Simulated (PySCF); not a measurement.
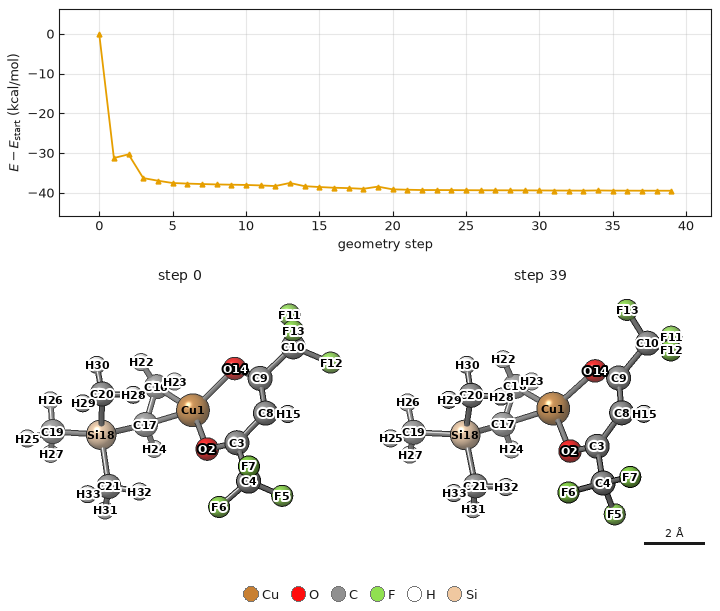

First and last geometry of a relaxation of C10H13CuF6O2Si, with the history of the run. The picture is a ball-and-stick view, seen at a tilt.

The start comes from GFN2-xTB. Its atoms were then displaced at random by about 0.03 Å.

Level of theory: PySCF, PBE0-D3(BJ)/def2-SVP geometry optimisation, gas phase. 

Question: Read the history and describe the run.

Answer: It converged. The energy falls by 39.5 kcal/mol in 39 geometry steps. F12 moves most after the best rigid fit: 1.61 Å. By element the largest moves are F 1.61 Å, H 0.42 Å, C 0.32 Å, O 0.19 Å, Si 0.14 Å, Cu 0.13 Å. Some distances before and after: C3–C4 1.685 → 1.536 Å, Cu1–C17 1.892 → 2.016 Å, Cu1–O2 1.880 → 1.967 Å, Cu1–C16 1.937 → 2.024 Å. Bond angles that change, for instance: Cu1–C16–H22 116.9° → 103.7°, H29–C20–H30 115.9° → 107.4°, C4–C3–C8 110.0° → 118.4°. Among other motions, torsion angles change about C9–C10 by about 60°, C3–C4 by about 50°. Cost: 42 min on 2 threads of Intel(R) Xeon(R) 6975P-C, on a shared host.

```csv
step,"E − E(0), kcal/mol"
0,0.00
1,-31.25
2,-30.33
3,-36.29
4,-36.96
5,-37.54
6,-37.68
7,-37.80
8,-37.90
9,-37.96
10,-38.03
12,-38.30
13,-37.53
15,-38.55
16,-38.73
18,-39.00
19,-38.45
21,-39.23
22,-39.31
24,-39.33
25,-39.35
27,-39.37
28,-39.38
30,-39.41
31,-39.43
33,-39.46
34,-39.41
36,-39.46
37,-39.48
39,-39.48
```
